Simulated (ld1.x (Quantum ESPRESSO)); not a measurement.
# Pseudopotential generation for I: TM, PBE

Do these settings give a usable potential? It is generated, then checked for transferability, scattering, ghosts and hardness.

Method: ld1.x (Quantum ESPRESSO) 7.5, PBE, scalar-relativistic.

## (1) The atom and the settings

Typed settings, in words:

```
element                 : iodine (I, Z = 53)
type                    : norm-conserving Troullier–Martins (Kleinman–Bylander form)
frozen core             : [Kr] 4d10
valence charge          : 7
reference configuration : 5s2 5p5
partial waves           : 5s (bound): rc 1.70 bohr; 5d channel at 0.35 Ry: rc 1.85 bohr; 5p (bound): rc 1.95 bohr
local potential         : the p channel
core correction         : not asked for
```

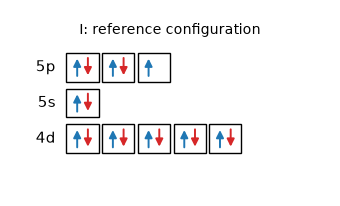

The outer shells as boxes. The arrows follow Hund's rule for the drawing; the calculation itself is spin-unpolarised.

The nodes and maxima of the atom's own shells, from an earlier all-electron run, set the scale for the radii.

All-electron outer shells of the reference configuration (PBE, scalar-relativistic, ld1.x):

```json
{"shell": "4p", "level (eV)": "-127.57", "outermost node (bohr)": "0.37", "outermost maximum (bohr)": "0.72"}
{"shell": "4d", "level (eV)": "-50.28", "outermost node (bohr)": "0.35", "outermost maximum (bohr)": "0.78"}
{"shell": "5s", "level (eV)": "-17.41", "outermost node (bohr)": "0.88", "outermost maximum (bohr)": "1.70"}
{"shell": "5p", "level (eV)": "-7.09", "outermost node (bohr)": "0.96", "outermost maximum (bohr)": "2.02"}
```

## (2) The generation run

The input, I.in:

```
 &input
   title='I', zed=53., rel=1, dft='PBE', iswitch=3,
   config='[Kr] 4d10 5s2 5p5 5d-2',
   nld=3, rlderiv=2.15, eminld=-3.0, emaxld=5.0, deld=0.02
 /
 &inputp
   pseudotype=2, tm=.true., lloc=1,
   nlcc=.false.,
   file_pseudopw='I.UPF', file_wfcaegen='ae.wfc', file_wfcncgen='nc.wfc', file_beta='beta', file_chi='chi'
 /
3
5S  1  0   2.00   0.00  1.70  1.70  0.0
5D  3  2  -2.00   0.35  1.85  1.85  0.0
5P  2  1   5.00   0.00  1.95  1.95  0.0
 &test
   configts(1)='5s2 5p5'
 /
```

Command:

```sh
$ ld1.x < I.in > I.out
```

What the program wrote to I.out (without the banner and most projector matrices):

```text
     Program LD1 v.7.5
     --------------------------- All-electron run ----------------------------

     I
     scalar relativistic calculation

     atomic number is 53.00
     dft =PBE   lsd =0 sic =0 latt =0  beta=0.20 tr2=1.0E-14
     Exchange-correlation= PBE
                           (   1   4   3   4   0   0   0)
     mesh =1247 r(mesh) =  99.95380 a.u. xmin = -7.00 dx = 0.01250
     1 Ry =  13.60569312 eV, c = 137.03599908

     n l     nl                  e(Ry)          e(Ha)          e(eV)
     1 0     1S 1( 2.00)     -2424.3583     -1212.1792    -32985.0753
     2 0     2S 1( 2.00)      -374.5694      -187.2847     -5096.2757
     2 1     2P 1( 6.00)      -336.1798      -168.0899     -4573.9590
     3 0     3S 1( 2.00)       -75.5998       -37.7999     -1028.5883
     3 1     3P 1( 6.00)       -63.1611       -31.5805      -859.3504
     4 0     4S 1( 2.00)       -13.2735        -6.6367      -180.5947
     4 1     4P 1( 6.00)        -9.3762        -4.6881      -127.5694
     3 2     3D 1(10.00)       -44.5378       -22.2689      -605.9680
     4 2     4D 1(10.00)        -3.6954        -1.8477       -50.2791
     5 0     5S 1( 2.00)        -1.2794        -0.6397       -17.4072
     5 1     5P 1( 5.00)        -0.5208        -0.2604        -7.0858

     final scf error:  6.9E-15 reached in  24 iterations

     Etot =  -14232.800439 Ry,   -7116.400219 Ha, -193647.115053 eV

     Ekin =   14939.887313 Ry,    7469.943657 Ha,  203267.522078 eV
     Encl =  -34438.631382 Ry,  -17219.315691 Ha, -468561.450163 eV
     Eh   =    5627.968328 Ry,    2813.984164 Ha,   76572.409982 eV
     Exc  =    -362.024698 Ry,    -181.012349 Ha,   -4925.596949 eV

     normalization and overlap integrals

     s(1S/1S) =  1.000000  <r> =   0.0272  <r2> =    0.0010  r(max) =   0.0175
     s(2S/2S) =  1.000000  <r> =   0.1172  <r2> =    0.0162  r(max) =   0.0995
     s(2P/2P) =  1.000000  <r> =   0.1025  <r2> =    0.0128  r(max) =   0.0794
     s(3S/3S) =  1.000000  <r> =   0.3141  <r2> =    0.1127  r(max) =   0.2843
     s(3P/3P) =  1.000000  <r> =   0.3121  <r2> =    0.1130  r(max) =   0.2807
     s(4S/4S) =  1.000000  <r> =   0.7400  <r2> =    0.6185  r(max) =   0.6820
     s(4P/4P) =  1.000000  <r> =   0.7920  <r2> =    0.7147  r(max) =   0.7169
     s(3D/3D) =  1.000000  <r> =   0.2886  <r2> =    0.0986  r(max) =   0.2327
     s(4D/4D) =  1.000000  <r> =   0.9213  <r2> =    0.9944  r(max) =   0.7825
     s(5S/5S) =  1.000000  <r> =   1.9657  <r2> =    4.3827  r(max) =   1.6984
     s(5P/5P) =  1.000000  <r> =   2.4752  <r2> =    7.0926  r(max) =   2.0233

     ------------------------ End of All-electron run ------------------------

     --------------------- Generating NC pseudopotential ---------------------

      Generating local pot.: lloc=1, matching radius rcloc =   1.9500

      Wfc   5S  rcut= 1.698  Using Troullier-Martins method

      Wfc   5D  rcut= 1.831  Using Troullier-Martins method

     ------------------- End of pseudopotential generation -------------------

     [... the all-electron block is printed once more ...]


     Computing logarithmic derivative in   2.14037
     Computing logarithmic derivative in   2.14037
     Computing the partial wave expansion
     R is outside the sphere for l=    0 j= 0.00
       no projector for channel:   1
     R is outside the sphere for l=    2 j= 0.00

     ---------------------- Testing the pseudopotential ----------------------

     I
     scalar relativistic calculation

     atomic number is 53.00   valence charge is  7.00
     dft =PBE   lsd =0 sic =0 latt =0  beta=0.20 tr2=1.0E-14
     mesh =1247 r(mesh) =  99.95380 xmin = -7.00 dx = 0.01250

     n l     nl             e AE (Ry)        e PS (Ry)    De AE-PS (Ry)
     1 0     5S   1( 2.00)       -1.27940       -1.27941        0.00001
     2 1     5P   1( 5.00)       -0.52079       -0.52080        0.00000

     eps = 9.8E-15  iter = 12

     Etot =  -14232.800439 Ry,   -7116.400219 Ha, -193647.115053 eV
     Etotps =   -22.855710 Ry,     -11.427855 Ha,    -310.967777 eV

     Ekin =       6.273569 Ry,       3.136784 Ha,      85.356250 eV
     Encl =     -43.395587 Ry,     -21.697794 Ha,    -590.427042 eV
     Ehrt =      18.969849 Ry,       9.484925 Ha,     258.097946 eV
     Ecxc =      -4.354003 Ry,      -2.177002 Ha,     -59.239229 eV
     Epseu=      -0.349538 Ry,      -0.174769 Ha,      -4.755702 eV

     ---------------------- End of pseudopotential test ----------------------
```

Wall time 1.6 s (1 thread of Neoverse-N1, shared host). (Generation and the later configuration tests together.)

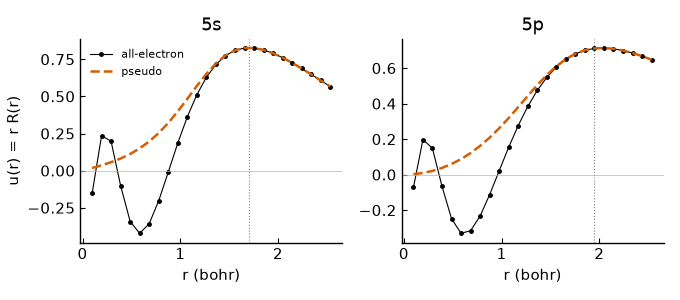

Bound waves of the atom and their pseudo partners (5s, 5p), with the matching radii dotted. The curves join 26 sampled radii, too few to resolve the innermost nodes.

## (3) Testing the new file in other configurations

The input, I.test.in:

```
 &input
   title='I', zed=53., rel=1, dft='PBE', iswitch=2,
   config='[Kr] 4d10 5s2 5p5 5d-2'
 /
 &test
   file_pseudo='I.UPF', nconf=8,
   configts(1)='5s2 5p5',
   configts(2)='5s2 5p4',
   configts(3)='5s2 5p3',
   configts(4)='5s2 5p2',
   configts(5)='5s2 5p1',
   configts(6)='5s2 5p5.3',
   configts(7)='5s1 5p5',
   configts(8)='5s2 5p4.5'
 /
```

Command:

```sh
$ ld1.x < I.test.in > I.test.out
```

I.test.out, the pseudopotential blocks:

```text
     ---------------------- Testing the pseudopotential ----------------------

     I
     scalar relativistic calculation

     atomic number is 53.00   valence charge is  7.00
     dft =PBE   lsd =0 sic =0 latt =0  beta=0.20 tr2=1.0E-14
     mesh =1247 r(mesh) =  99.95380 xmin = -7.00 dx = 0.01250

     n l     nl             e AE (Ry)        e PS (Ry)    De AE-PS (Ry)
     1 0     5S   1( 2.00)       -1.27940       -1.27941        0.00001
     2 1     5P   1( 5.00)       -0.52079       -0.52080        0.00000

     eps = 9.0E-15  iter = 12

     Etot =  -14232.800439 Ry,   -7116.400219 Ha, -193647.115053 eV
     Etotps =   -22.855710 Ry,     -11.427855 Ha,    -310.967777 eV

     Ekin =       6.273569 Ry,       3.136784 Ha,      85.356250 eV
     Encl =     -43.395587 Ry,     -21.697794 Ha,    -590.427042 eV
     Ehrt =      18.969849 Ry,       9.484925 Ha,     258.097946 eV
     Ecxc =      -4.354003 Ry,      -2.177002 Ha,     -59.239229 eV
     Epseu=      -0.349538 Ry,      -0.174769 Ha,      -4.755702 eV

     ---------------------- End of pseudopotential test ----------------------

     ---------------------- Testing the pseudopotential ----------------------

     I
     [...]
     n l     nl             e AE (Ry)        e PS (Ry)    De AE-PS (Ry)
     1 0     5S   1( 2.00)       -1.92933       -1.92921       -0.00012
     2 1     5P   1( 4.00)       -1.12812       -1.12831        0.00019

     eps = 1.4E-16  iter = 13

     Etot =  -14231.982320 Ry,   -7115.991160 Ha, -193635.983973 eV
     Etotps =   -22.037293 Ry,     -11.018647 Ha,    -299.832650 eV
     dEtot_ae =       0.818119 Ry
     dEtot_ps =       0.818417 Ry,   Delta E=      -0.000297 Ry

     [...]
     ---------------------- End of pseudopotential test ----------------------

     ---------------------- Testing the pseudopotential ----------------------

     I
     [...]
     n l     nl             e AE (Ry)        e PS (Ry)    De AE-PS (Ry)
     1 0     5S   1( 2.00)       -2.64620       -2.64608       -0.00012
     2 1     5P   1( 3.00)       -1.79929       -1.79997        0.00067

     eps = 5.0E-15  iter = 18

     Etot =  -14230.523651 Ry,   -7115.261826 Ha, -193616.137782 eV
     Etotps =   -20.577816 Ry,     -10.288908 Ha,    -279.975446 eV
     dEtot_ae =       2.276787 Ry
     dEtot_ps =       2.277894 Ry,   Delta E=      -0.001107 Ry

     [...]
     ---------------------- End of pseudopotential test ----------------------

     ---------------------- Testing the pseudopotential ----------------------

     I
     [...]
     n l     nl             e AE (Ry)        e PS (Ry)    De AE-PS (Ry)
     1 0     5S   1( 2.00)       -3.41498       -3.41464       -0.00035
     2 1     5P   1( 2.00)       -2.52054       -2.52154        0.00100

     eps = 3.2E-15  iter = 14

     Etot =  -14228.368071 Ry,   -7114.184035 Ha, -193586.809613 eV
     Etotps =   -18.420740 Ry,      -9.210370 Ha,    -250.626942 eV
     dEtot_ae =       4.432368 Ry
     dEtot_ps =       4.434970 Ry,   Delta E=      -0.002601 Ry

     [...]
     ---------------------- End of pseudopotential test ----------------------

     ---------------------- Testing the pseudopotential ----------------------

     I
     [...]
     n l     nl             e AE (Ry)        e PS (Ry)    De AE-PS (Ry)
     1 0     5S   1( 2.00)       -4.22587       -4.22344       -0.00242
     2 1     5P   1( 1.00)       -3.28265       -3.28184       -0.00081

     eps = 6.5E-17  iter = 12

     Etot =  -14225.470376 Ry,   -7112.735188 Ha, -193547.384469 eV
     Etotps =   -15.521792 Ry,      -7.760896 Ha,    -211.184740 eV
     dEtot_ae =       7.330063 Ry
     dEtot_ps =       7.333918 Ry,   Delta E=      -0.003855 Ry

     [...]
     ---------------------- End of pseudopotential test ----------------------

     ---------------------- Testing the pseudopotential ----------------------

     I
     [...]
     n l     nl             e AE (Ry)        e PS (Ry)    De AE-PS (Ry)
     1 0     5S   1( 2.00)       -1.10122       -1.10129        0.00007
     2 1     5P   1( 5.30)       -0.35438       -0.35438       -0.00000

     eps = 3.4E-15  iter = 11

     Etot =  -14232.931472 Ry,   -7116.465736 Ha, -193648.897846 eV
     Etotps =   -22.986776 Ry,     -11.493388 Ha,    -312.751014 eV
     dEtot_ae =      -0.131033 Ry
     dEtot_ps =      -0.131065 Ry,   Delta E=       0.000033 Ry

     [...]
     ---------------------- End of pseudopotential test ----------------------

     ---------------------- Testing the pseudopotential ----------------------

     I
     [...]
     n l     nl             e AE (Ry)        e PS (Ry)    De AE-PS (Ry)
     1 0     5S   1( 1.00)       -1.98438       -1.98327       -0.00110
     2 1     5P   1( 5.00)       -1.17158       -1.17126       -0.00031

     eps = 6.0E-15  iter = 21

     Etot =  -14231.175313 Ry,   -7115.587657 Ha, -193625.004094 eV
     Etotps =   -21.230788 Ry,     -10.615394 Ha,    -288.859585 eV
     dEtot_ae =       1.625126 Ry
     dEtot_ps =       1.624922 Ry,   Delta E=       0.000203 Ry

     [...]
     ---------------------- End of pseudopotential test ----------------------

     ---------------------- Testing the pseudopotential ----------------------

     I
     [...]
     n l     nl             e AE (Ry)        e PS (Ry)    De AE-PS (Ry)
     1 0     5S   1( 2.00)       -1.59469       -1.59461       -0.00008
     2 1     5P   1( 4.50)       -0.81530       -0.81535        0.00006

     eps = 1.3E-16  iter =  9

     Etot =  -14232.467336 Ry,   -7116.233668 Ha, -193642.582957 eV
     Etotps =   -22.522503 Ry,     -11.261252 Ha,    -306.434269 eV
     dEtot_ae =       0.333103 Ry
     dEtot_ps =       0.333207 Ry,   Delta E=      -0.000104 Ry

     [...]
     ---------------------- End of pseudopotential test ----------------------
```

Excitation and ionisation energies from 5s2 5p5, with the error of the potential.

```tsv
valence configuration	charge	ΔE all-electron (eV)	error AE − PS (meV)
5s2 5p4	+1	11.131	-4.0
5s2 5p3	+2	30.977	-15
5s2 5p2	+3	60.305	-35
5s2 5p1	+4	99.731	-52
5s2 5p5.3	-0.3	-1.783	+0.4
5s1 5p5	+1	22.111	+2.8
5s2 5p4.5	+0.5	4.532	-1.4
```

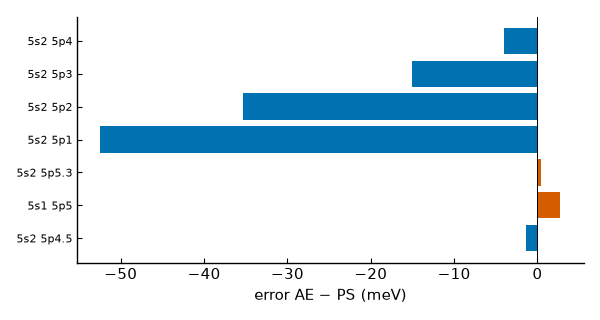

Error of the potential in each test configuration.

## (4) Does it scatter like the atom?

Taken from the files of the generation run. The phase is arctan(r·u′/u) with u = r·R, unwrapped, with energies in Ry. A pole is an energy at which the radial function vanishes at the test radius. The pseudo phase is shifted by a multiple of π to meet the all-electron one at the reference energy. Levels narrower than the energy grid can be missing from the poles. The last column is the largest difference on the grid between −1 and +1 Ry.

| channel | radius (bohr) | reference (Ry) | poles AE | poles PS | window around the reference with phases within 0.05 rad (Ry) | largest difference near zero (rad) |
| --- | --- | --- | --- | --- | --- | --- |
| s | 2.14 | -1.28 | 1.06 | 0.85 | below 1.9 | 0.019 |
| p | 2.14 | -0.52 | 2.84 | 2.62 | below 4.7 | 0.007 |
| d | 2.14 | 0.35 | none | none | -3.0 to 1.4 | 0.007 |

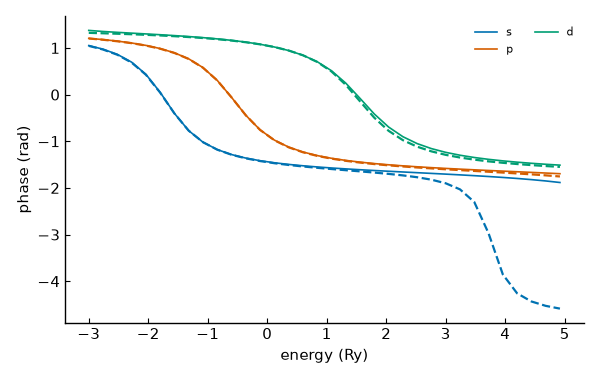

All-electron (solid) and pseudo (dashed) phases against energy.

## (5) Cutoff and ghost test in a Bessel basis

A separate test, outside the generator: the pseudo-atom's Hamiltonian at the reference potential is diagonalised in spherical Bessel functions j_l(qr) that vanish at 20 bohr, with q² up to the cutoff.

All-electron valence levels (Ry): 5s -1.2794, 5p -0.5208. The lowest levels of each channel (Ry) by cutoff; the last column sums, over occupied levels, occupation times the distance from the level at 400 Ry. A positive value at high cutoff is not a bound level.

| cutoff (Ry) | s #1 | d #1 | p #1 | f #1 | Σ f·Δε (mRy) |
| --- | --- | --- | --- | --- | --- |
| 8 | -1.2072 | 0.0550 | -0.4960 | 0.1154 | 268.6 |
| 12 | -1.2611 | 0.0548 | -0.5102 | 0.1154 | 89.6 |
| 15 | -1.2662 | 0.0543 | -0.5177 | 0.1154 | 41.7 |
| 21 | -1.2682 | 0.0500 | -0.5200 | 0.1154 | 26.3 |
| 25 | -1.2710 | 0.0437 | -0.5201 | 0.1154 | 20.4 |
| 30 | -1.2756 | -0.0309 | -0.5203 | 0.1154 | 10.0 |
| 35 | -1.2782 | -1.1737 | -0.5206 | 0.1154 | 3.3 |
| 40 | -1.2789 | -3.7074 | -0.5207 | 0.1154 | 1.4 |
| 50 | -1.2790 | -6.5485 | -0.5208 | 0.1154 | 1.0 |
| 55 | -1.2791 | -7.1626 | -0.5208 | 0.1154 | 0.8 |
| 70 | -1.2794 | -8.1805 | -0.5208 | 0.1154 | 0.1 |
| 400 | -1.2794 | -8.8486 | -0.5208 | 0.1154 | 0.0 |

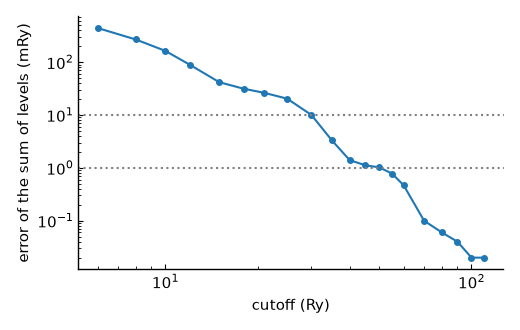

Occupation-weighted error of the valence levels against the cutoff; the dotted lines mark 10 and 1 mRy.

The sum stays within 10 mRy from 30 Ry and within 1 mRy from 55 Ry. The sum leaves out empty levels, which can need more. Ghost test: ghost state, bound below the all-electron valence or empty levels of the same l: d at -120.4 eV.

## (6) Results

| quantity | value |
| --- | --- |
| cutoffs for 10 and 1 mRy, occupied levels | 30 Ry and 55 Ry |
| bound ghosts | d at -120.39 eV |
| largest test error (AE − PS) | -52 meV, for 5s2 5p1 |
| largest phase difference near zero energy, channels read | 0.019 rad |

What this shows: It has a bound ghost (d), a state that the atom doesn't have, and that rules the file out. The worst unpolarised test, 5s2 5p1, is off by 52 meV on 99.7 eV; by total energies transferability rates as fair. That test lies far up in energy; among those under 40 eV, nearer to bonding, the largest error is 15 meV. By its cutoff, 30 Ry for the looser tolerance, it is soft on the atom at that tolerance. The slowest occupied level is 5s: taken alone it needs 40 Ry to come within 1 mRy, against 21 Ry for 5p. Near zero energy the phases of the channels with partial waves agree within 0.019 rad. These are tests on the free atom; a crystal test is still owed.
